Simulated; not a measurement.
# Li2O (111) on Ti(0001): work function and capacitance, part 4 of 5

Wanted: Δφ, ε and EOT of Li2O (111) on Ti(0001).

Plane-wave DFT, PBEsol, built-in PAW.

So far, work function, upper face (eV): step 2 (the bare metal) 4.63; step 3 (25 atoms, units 1) 2.66.

**6. Film on the metal, relaxed, 34 atoms, units 2 (continued)**

Step by step:

| step | energy less that of the first step (eV) | largest force component (eV/Å) |
| --- | --- | --- |
| 1 | 0.0000 | 2.0021 |
| 2 | -0.4274 | 0.9400 |
| 3 | -0.5875 | 0.1224 |
| 4 | -0.6014 | 0.0686 |
| 5 | -0.6061 | 0.0416 |
| 6 | -0.6070 | 0.0138 |
| 7 | -0.6070 | 0.0067 |

The run keeps the 3 symmetry operations that it works with, so distortions that break them were not tested.

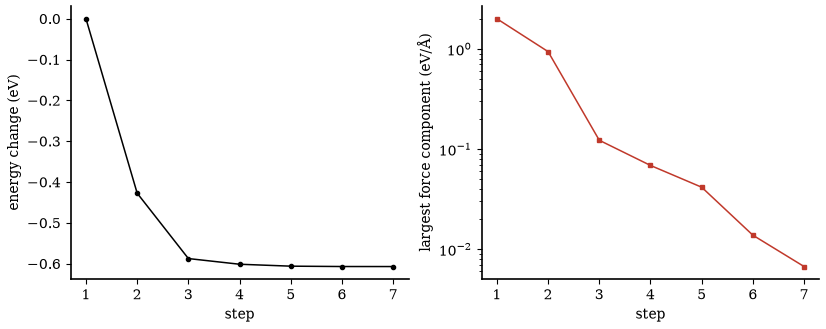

Energy and largest force along the relaxation.

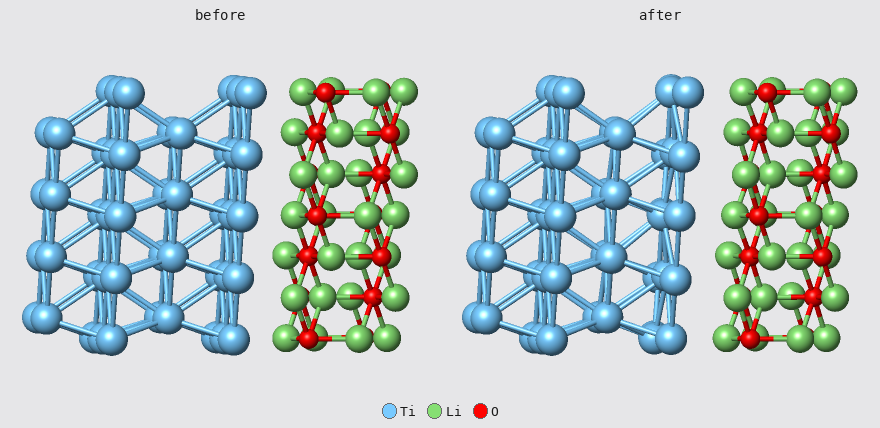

The structure before and after the relaxation, drawn at the same scale.

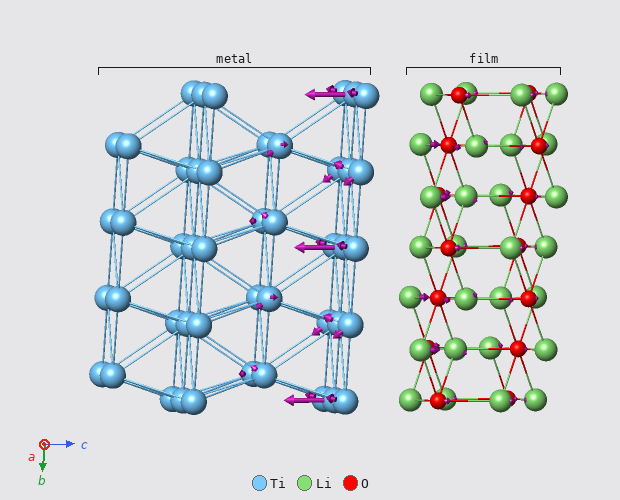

Displacements in the relaxation, exaggerated; the longest in the cell stands for 0.43 Å. 1×2×1 cells are drawn. Some periodic images of atoms are drawn too.

The atoms that moved most (Å):

| atom | dx | dy | dz | length |
| --- | --- | --- | --- | --- |
| Ti15 | 0.000 | 0.000 | -0.435 | 0.435 |
| Ti16 | 0.056 | -0.048 | -0.101 | 0.125 |
| Ti13 | -0.070 | -0.024 | -0.101 | 0.125 |
| Ti14 | 0.014 | 0.072 | -0.101 | 0.125 |
| Li17 | 0.000 | 0.000 | 0.111 | 0.111 |
| Li19 | 0.000 | 0.000 | 0.108 | 0.108 |
| Ti9 | 0.000 | 0.000 | 0.090 | 0.090 |
| Ti10 | -0.046 | 0.001 | -0.059 | 0.075 |

This step gave:

```
energy at zero smearing        : -45391.7194 eV
work function, upper face      : 2.568 eV
work function, lower face      : 4.616 eV
dipole along the normal        : 0.3138 e·Å
step between the vacuum levels : -2.048 eV
```

The density of states has structure finer than the step of the table below, so its rows give means over 0.5 eV, whole bins alone (the curve runs from -8 to 1.89 eV). Peaks (eV: height): -3.12: 71.5, -2.07: 53.3, -1.96: 62.3, -1.86: 61.4, -0.74: 54.2, 0.28: 54.2, 1.37: 53.2.

The density of states by energy, zero at the Fermi level; means over each step:

| energy (eV) | density of states (states/eV a cell) |
| --- | --- |
| -6.5 | 0 |
| -6.0 | 0.108 |
| -5.5 | 1.02 |
| -5.0 | 1.48 |
| -4.5 | 2.58 |
| -4.0 | 5.37 |
| -3.5 | 12.2 |
| -3.0 | 22.6 |
| -2.5 | 28.1 |
| -2.0 | 43.0 |
| -1.5 | 19.9 |
| -1.0 | 23.5 |
| -0.5 | 22.5 |
| 0.0 | 31.2 |
| 0.5 | 32.8 |
| 1.0 | 26.7 |
| 1.5 | 28.7 |

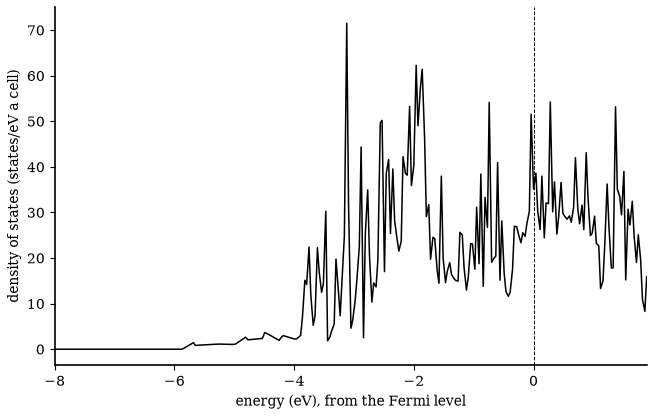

Density of states, plotted against energy.

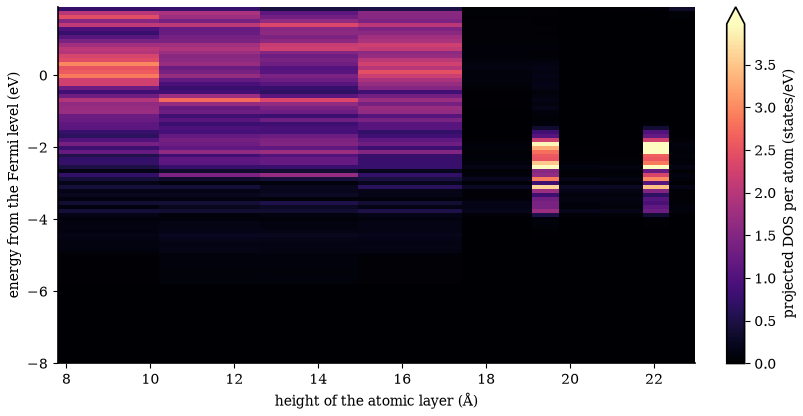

Projected DOS per atom over height of the atomic layer and energy from the Fermi level. Layers: Ti4 Ti4 Ti4 Ti4 Li3 O3 Li3 Li3 O3 Li3 from below.

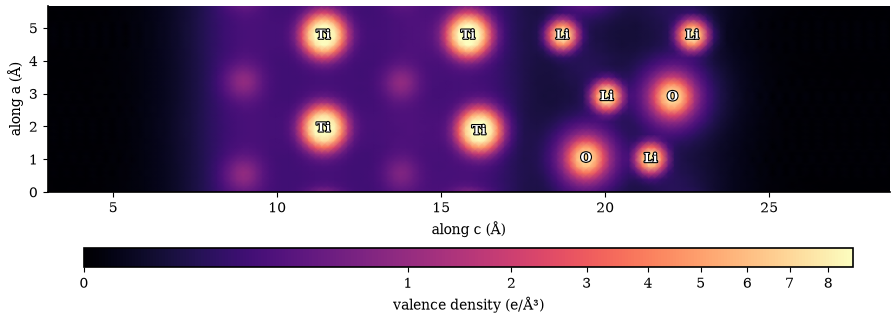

Valence density in the ca plane at fractional y = 0.000, with atoms of Ti and Li and O within 0.2 Å of it. It is the smooth field of the valence electrons, not physical close to the nuclei. The map starts off the cell's origin, so that atoms lie inside it. The colour scale is stretched toward low values. The far vacuum is left out of the map.

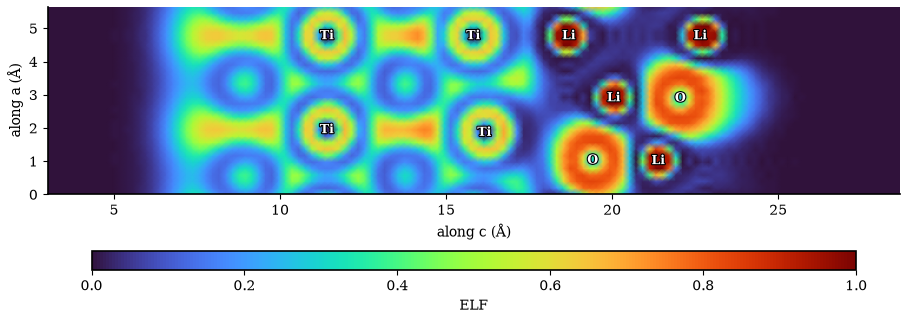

ELF in the ca plane at fractional y = 0.000, with atoms of Ti and Li and O within 0.2 Å of it. It is the smooth field of the valence electrons, not physical close to the nuclei. The map starts off the cell's origin, so that atoms lie inside it. The far vacuum is left out of the map.

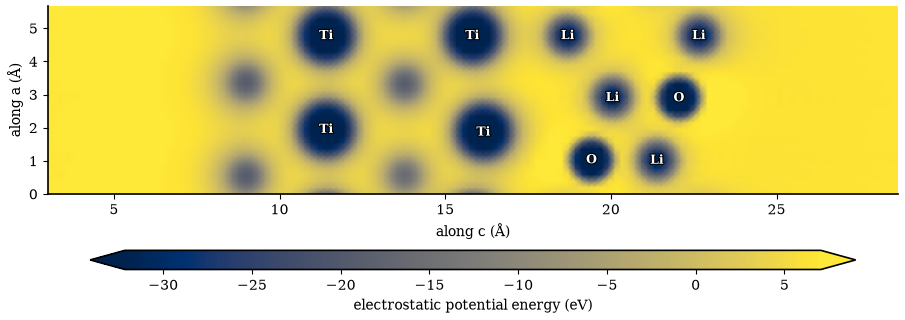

Electrostatic potential energy in the ca plane at fractional y = 0.000, with atoms of Ti and Li and O within 0.2 Å of it. With pseudopotentials it is smooth inside the atoms' cores, unlike the true potential. The map starts off the cell's origin, so that atoms lie inside it. The far vacuum is left out of the map.

The relaxation took 7 steps and lowered the energy by 0.61 eV; the largest force on the free atoms ends at 0.0067 eV/Å.

The work function is now 2.57 eV, -2.06 eV from the bare metal.

**7. Atoms held, 34 atoms, units 2, field 0.1 V/Å**

input.yaml reads:

```yaml
crystal:
  lattice:
    - [5.6583213037, 7.0e-10, 0.0]
    - [-2.8291606525, 4.9002499914, 0.0]
    - [0.0, 0.0, 31.6862357693]
  atoms:
    - { symbol: Ti, position: [0.1666666667, 0.3333333333, 0.2840350007] }
    - { symbol: Ti, position: [0.1666666667, 0.8333333333, 0.2840350007] }
    - { symbol: Ti, position: [0.6666666667, 0.3333333333, 0.2840350007] }
    - { symbol: Ti, position: [0.6666666667, 0.8333333333, 0.2840350007] }
    - { symbol: Ti, position: [0.0, 0.0, 0.3604719586] }
    - { symbol: Ti, position: [0.0, 0.5, 0.3604719586] }
    - { symbol: Ti, position: [0.5, 0.0, 0.3604719586] }
    - { symbol: Ti, position: [0.5, 0.5, 0.3604719586] }
    - { symbol: Ti, position: [0.1666666667, 0.3333333333, 0.4397441399] }
    - { symbol: Ti, position: [0.1585263631, 0.8334382518, 0.4350461739] }
    - { symbol: Ti, position: [0.6749118888, 0.3414736369, 0.4350461739] }
    - { symbol: Ti, position: [0.6665617482, 0.8250881112, 0.4350461739] }
    - { symbol: Ti, position: [-0.0147758165, -0.0049116581, 0.5101550781] }
    - { symbol: Ti, position: [0.0098641584, 0.5147758165, 0.5101550781] }
    - { symbol: Ti, position: [0.5, 0.0, 0.4996244027] }
    - { symbol: Ti, position: [0.5049116581, 0.4901358416, 0.5101550781] }
    - { symbol: Li, position: [0.1666666667, 0.3333333333, 0.5931862772] }
    - { symbol: Li, position: [0.5, 0.0, 0.59017202] }
    - { symbol: Li, position: [0.8333333333, 0.6666666667, 0.5930912271] }
    - { symbol: O, position: [0.1635187524, 0.6634692163, 0.6127730939] }
    - { symbol: O, position: [0.4999504639, 0.3364812476, 0.6127730939] }
    - { symbol: O, position: [0.8365307837, 4.95361e-05, 0.6127730939] }
    - { symbol: Li, position: [0.1695773498, -0.0001842577, 0.6328616722] }
    - { symbol: Li, position: [0.5001842577, 0.6697616075, 0.6328616722] }
    - { symbol: Li, position: [0.8302383925, 0.3304226502, 0.6328616722] }
    - { symbol: Li, position: [0.1648817897, 0.6648156283, 0.6751801406] }
    - { symbol: Li, position: [0.4999338386, 0.3351182103, 0.6751801406] }
    - { symbol: Li, position: [0.8351843717, 6.61614e-05, 0.6751801406] }
    - { symbol: O, position: [0.1670467385, -1.29841e-05, 0.6960482228] }
    - { symbol: O, position: [0.5000129841, 0.6670597226, 0.6960482228] }
    - { symbol: O, position: [0.8329402774, 0.3329532615, 0.6960482228] }
    - { symbol: Li, position: [0.1666666667, 0.3333333333, 0.7154335514] }
    - { symbol: Li, position: [0.5, 0.0, 0.7151330114] }
    - { symbol: Li, position: [0.8333333333, 0.6666666667, 0.7154221152] }
kpoints:
  mp_grid: { grid: [6, 6, 1] }
hamiltonian:
  xc: pbesol
scf:
  occupations: { method: fermi_dirac, width: 0.1 }
  convergence: { dr2_threshold: 1.0e-10 }
efield:
  axis: 3
  dipole_correction: true
  ramp_position: 0.97
  ramp_width: 0.06
  amplitude: 0.1
output:
  write_potential: true
  write_density: true
  volumetric_format: npy
```

Command:

```console
$ dft run input.yaml --threads 4 --pin off --max-ram 12288MiB --backend cpu --events-out ev --progress --plain --runs-dir out
```

Numbers of over 12 decimals in the logs are rounded to 6 here.

Output:

```text
[...]
Crystal: 34 atoms, lattice volume = 878.570 Å³
Basis set: ecut = 420 eV, 17217 PW (Γ)
Bands: 166, of which v1, the nominal top of the filled ones, is band 132 counted from 1 (131 counted from 0)
Symmetry: 3 space group operations
[...]
k-points: 8 of 36 (time reversal used)
[...]
k-point 0: bands = [... 128 lower, 3.0794, 3.1042, 3.1750, 3.4401, 3.5585, 3.6897, 3.6897, 3.8088, ... 30 higher]
  k-point 1: bands = [... 128 lower, 3.0744, 3.0847, 3.1941, 3.2680, 3.4420, 3.5215, 3.5313, 3.6300, ... 30 higher]
  k-point 2: bands = [... 128 lower, 2.9382, 2.9838, 3.0711, 3.0884, 3.1163, 3.1794, 3.2072, 3.3161, ... 30 higher]
  k-point 7: bands = [... 128 lower, 2.6270, 2.6411, 2.6516, 2.6978, 2.7344, 2.8003, 3.0042, 3.0259, ... 30 higher]
[key lines of the parts left out:]
SCF converged after 24 iterations
Free energy (F): -45392.275938 eV
Fermi energy:    3.043113 eV
Dipole field:    D = 0.114503 V/Å  (p = 0.555945 e·Å, saw-weighted, corrected)
```

Wall time 3.4 min (4 threads of Arm Neoverse V1, shared host); peak memory 3.3 GiB; 13 min of CPU time.

The dipole is 0.556 e·Å.

**8. Single point, 34 atoms, units 2, field -0.1 V/Å**

Changes to input.yaml since step 7:

```diff
@@ -52,3 +52,3 @@
   ramp_width: 0.06
-  amplitude: 0.1
+  amplitude: -0.1
 output:
```

Output:

```text
[...]
Crystal: 34 atoms, lattice volume = 878.570 Å³
Basis set: ecut = 420 eV, 17217 PW (Γ)
Bands: 166, of which v1, the nominal top of the filled ones, is band 132 counted from 1 (131 counted from 0)
Symmetry: 3 space group operations
[...]
k-points: 8 of 36 (time reversal used)
[...]
k-point 0: bands = [... 128 lower, 3.2241, 3.2638, 3.3168, 3.5822, 3.6957, 3.8352, 3.8352, 3.9553, ... 30 higher]
  k-point 1: bands = [... 128 lower, 3.2187, 3.2294, 3.3435, 3.4080, 3.5839, 3.6667, 3.6753, 3.7763, ... 30 higher]
  k-point 2: bands = [... 128 lower, 3.0832, 3.1284, 3.2156, 3.2336, 3.2623, 3.3244, 3.3528, 3.4642, ... 30 higher]
  k-point 7: bands = [... 128 lower, 2.7728, 2.7864, 2.7958, 2.8433, 2.8799, 2.9453, 3.1494, 3.1723, ... 30 higher]
[key lines of the parts left out:]
SCF converged after 42 iterations
Free energy (F): -45392.213173 eV
Fermi energy:    3.189196 eV
Dipole field:    D = 0.014746 V/Å  (p = 0.071597 e·Å, saw-weighted, corrected)
```

The job ended after 5 min (4 threads; peak memory 3.3 GiB).

The dipole is 0.0716 e·Å.

**9. Film on the metal, relaxed, 43 atoms, units 3**

System of this step: 3 units of Li2O (111) on Ti(0001). The cell holds 43 atoms: 16 Ti, 18 Li and 9 O. Its edges and angles: a = 5.658 Å, b = 5.658 Å, c = 34.354 Å, α = 90.0°, β = 90.0°, γ = 120.0°. Regions: metal, 16 atoms (16 Ti); film, 27 atoms (18 Li and 9 O). Vacuum lies along c.

The next thickness, treated alike, to see whether the work function has settled and what the added layers screen.

input.yaml reads:

```yaml
crystal:
  lattice:
    - [5.6583213099, 0.0, 0.0]
    - [-2.8291606562, 4.9002499864, 0.0]
    - [0.0, 0.0, 34.353594013]
  atoms:
    - { symbol: Ti, position: [0.16666667, 0.33333333, 0.2619813227] }
    - { symbol: Ti, position: [0.16666667, 0.83333333, 0.2619813227] }
    - { symbol: Ti, position: [0.66666667, 0.33333333, 0.2619813227] }
    - { symbol: Ti, position: [0.66666667, 0.83333333, 0.2619813227] }
    - { symbol: Ti, position: [0.0, 0.0, 0.3324833921] }
    - { symbol: Ti, position: [0.0, 0.5, 0.3324833921] }
    - { symbol: Ti, position: [0.5, 0.0, 0.3324833921] }
    - { symbol: Ti, position: [0.5, 0.5, 0.3324833921] }
    - { symbol: Ti, position: [0.16666667, 0.33333333, 0.4029854615] }
    - { symbol: Ti, position: [0.16666667, 0.83333333, 0.4029854615] }
    - { symbol: Ti, position: [0.66666667, 0.33333333, 0.4029854615] }
    - { symbol: Ti, position: [0.66666667, 0.83333333, 0.4029854615] }
    - { symbol: Ti, position: [0.0, 0.0, 0.4734875308] }
    - { symbol: Ti, position: [0.0, 0.5, 0.4734875308] }
    - { symbol: Ti, position: [0.5, 0.0, 0.4734875308] }
    - { symbol: Ti, position: [0.5, 0.5, 0.4734875308] }
    - { symbol: Li, position: [0.1666666667, 0.3333333333, 0.5439081104] }
    - { symbol: Li, position: [0.4999999967, 3.3e-09, 0.5439081104] }
    - { symbol: Li, position: [0.8333333367, 0.6666666633, 0.5439081104] }
    - { symbol: O, position: [0.1666666667, 0.6666666733, 0.5633191671] }
    - { symbol: O, position: [0.4999999967, 0.3333333433, 0.5633191671] }
    - { symbol: O, position: [0.8333333367, 3.3e-09, 0.5633191671] }
    - { symbol: Li, position: [0.1666666667, 3.3e-09, 0.5827302237] }
    - { symbol: Li, position: [0.4999999967, 0.6666666733, 0.5827302237] }
    - { symbol: Li, position: [0.8333333367, 0.3333333333, 0.5827302237] }
    - { symbol: Li, position: [0.1666666667, 0.6666666733, 0.6215523371] }
    - { symbol: Li, position: [0.4999999967, 0.3333333433, 0.6215523371] }
    - { symbol: Li, position: [0.8333333367, 3.3e-09, 0.6215523371] }
    - { symbol: O, position: [0.1666666667, 3.3e-09, 0.6409633938] }
    - { symbol: O, position: [0.4999999967, 0.6666666733, 0.6409633938] }
    - { symbol: O, position: [0.8333333367, 0.3333333333, 0.6409633938] }
    - { symbol: Li, position: [0.1666666667, 0.3333333333, 0.6603744505] }
    - { symbol: Li, position: [0.4999999967, 3.3e-09, 0.6603744505] }
    - { symbol: Li, position: [0.8333333367, 0.6666666633, 0.6603744505] }
    - { symbol: Li, position: [0.1666666667, 3.3e-09, 0.6991965639] }
    - { symbol: Li, position: [0.4999999967, 0.6666666733, 0.6991965639] }
    - { symbol: Li, position: [0.8333333367, 0.3333333333, 0.6991965639] }
    - { symbol: O, position: [0.1666666667, 0.3333333333, 0.7186076206] }
    - { symbol: O, position: [0.4999999967, 3.3e-09, 0.7186076206] }
    - { symbol: O, position: [0.8333333367, 0.6666666633, 0.7186076206] }
    - { symbol: Li, position: [0.1666666667, 0.6666666733, 0.7380186773] }
    - { symbol: Li, position: [0.4999999967, 0.3333333433, 0.7380186773] }
    - { symbol: Li, position: [0.8333333367, 3.3e-09, 0.7380186773] }
kpoints:
  mp_grid: { grid: [6, 6, 1] }
hamiltonian:
  xc: pbesol
scf:
  occupations: { method: fermi_dirac, width: 0.1 }
  convergence: { dr2_threshold: 1.0e-09 }
efield:
  axis: 3
  dipole_correction: true
  ramp_position: 0.97
  ramp_width: 0.06
relax:
  f_tol: 0.01
  max_steps: 90
  constraints: [{ sites: [0, 1, 2, 3, 4, 5, 6, 7] }]
output:
  write_potential: true
  write_density: true
  volumetric_format: npy
```

Output:

```text
[...]
Crystal: 43 atoms, lattice volume = 952.529 Å³
Basis set: ecut = 420 eV, 18715 PW (Γ), exchange–correlation on 80×80×480 points (8 copies of the dense FFT grid, shifted against one another)
Bands: 193, of which v1, the nominal top of the filled ones, is band 150 counted from 1 (149 counted from 0)
Symmetry: 3 space group operations
[...]
- { symbol: Li, position: [0.832957, 0.332964, 0.699422] }
    - { symbol: O, position: [0.166667, 0.333333, 0.718830] }
    - { symbol: O, position: [0.5, 1.4186100149194356e-17, 0.718850] }
    - { symbol: O, position: [0.833333, 0.666667, 0.718830] }
    - { symbol: Li, position: [0.166577, 0.666577, 0.736645] }
    - { symbol: Li, position: [0.500000, 0.333423, 0.736645] }
    - { symbol: Li, position: [0.833423, -3.1785220136522197e-7, 0.736645] }
[key lines of the parts left out:]
SCF converged after 12 iterations
Free energy (F): -48301.867550 eV
Fermi energy:    3.201627 eV
Dipole field:    D = 0.059398 V/Å  (p = 0.312669 e·Å, saw-weighted, corrected)
Work function:   Φ+ = 2.5752 eV   Φ− = 4.6158 eV
```

Elapsed: 9.2 min, on 4 threads; peak memory 3.8 GiB.

Relaxation path:

| step | energy less that of the first step (eV) | largest force component (eV/Å) |
| --- | --- | --- |
| 1 | 0.0000 | 2.0025 |
| 2 | -0.4286 | 0.9389 |
| 3 | -0.5910 | 0.1212 |
| 4 | -0.6063 | 0.0697 |
| 5 | -0.6120 | 0.0182 |
| 6 | -0.6125 | 0.0092 |

Forces are held to the 3 operations that the run works with; a distortion that breaks them can't arise in this run.

The atoms that moved most (Å):

| atom | dx | dy | dz | length |
| --- | --- | --- | --- | --- |
| Ti15 | 0.000 | 0.000 | -0.432 | 0.432 |
| Ti14 | 0.015 | 0.069 | -0.104 | 0.126 |
| Ti13 | -0.068 | -0.022 | -0.104 | 0.126 |
| Ti16 | 0.053 | -0.048 | -0.104 | 0.126 |
| Li17 | 0.000 | 0.000 | 0.116 | 0.116 |
| Li19 | 0.000 | 0.000 | 0.113 | 0.113 |
| Ti9 | 0.000 | 0.000 | 0.090 | 0.090 |
| Ti10 | -0.045 | 0.001 | -0.059 | 0.075 |

Running mean over 2.422 and then 2.667 Å of the planar mean; the ramp of the sawtooth is left out. The electron's electrostatic potential energy less the Fermi level by z:

| z (Å) | electron's electrostatic potential energy less the Fermi level (eV) |
| --- | --- |
| 4 | 4.61 |
| 6 | 4.02 |
| 8 | -2.68 |
| 10 | -6.98 |
| 12 | -7.05 |
| 14 | -7.44 |
| 16 | -6.66 |
| 18 | -2.35 |
| 20 | -2.82 |
| 22 | -3.00 |
| 24 | -2.95 |
| 26 | -0.229 |
| 28 | 2.47 |
| 30 | 2.57 |

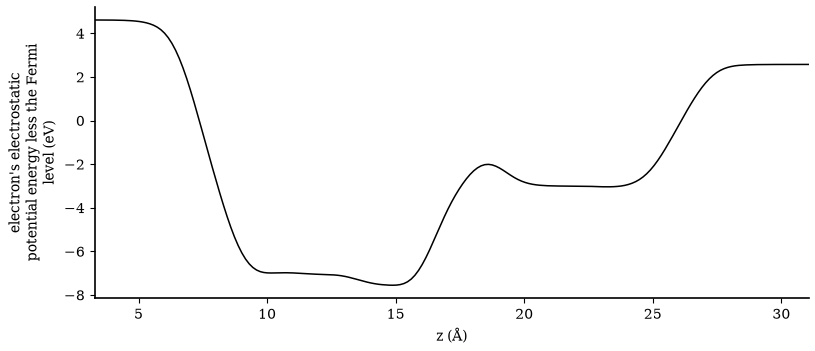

Electron's electrostatic potential energy less the Fermi level against z.

The relaxation took 6 steps and lowered the energy by 0.61 eV; the largest force on the free atoms ends at 0.0092 eV/Å.

By hand: a sheet of dipoles makes a step −p/(ε₀A) in the electron's potential. With e/ε₀ = 180.95 V·Å, p = 0.3127 e·Å and A = 27.73 Å², that is −180.95 × (0.3127) / 27.73 = -2.041 eV, and the two vacuum levels of the run differ by -2.041 eV.

The work function is now 2.58 eV, -2.05 eV from the bare metal.

(Part 4 of 5 ends here.)

[Logs are printed without paths, hosts, clocks, repeated set-up lines and the standing remarks that a program may print on its own settings, such as how far it seeks lower states.]

[Hosts, paths, dates, database ids (printed as entryN), source tags and the programs' standing remarks are cut or masked in the printed files.]

[Maps of the electrostatic potential energy from the program leave out the sawtooth potential of an applied field or a dipole correction, so their vacuum need not be flat; planar profiles and work functions include it.]
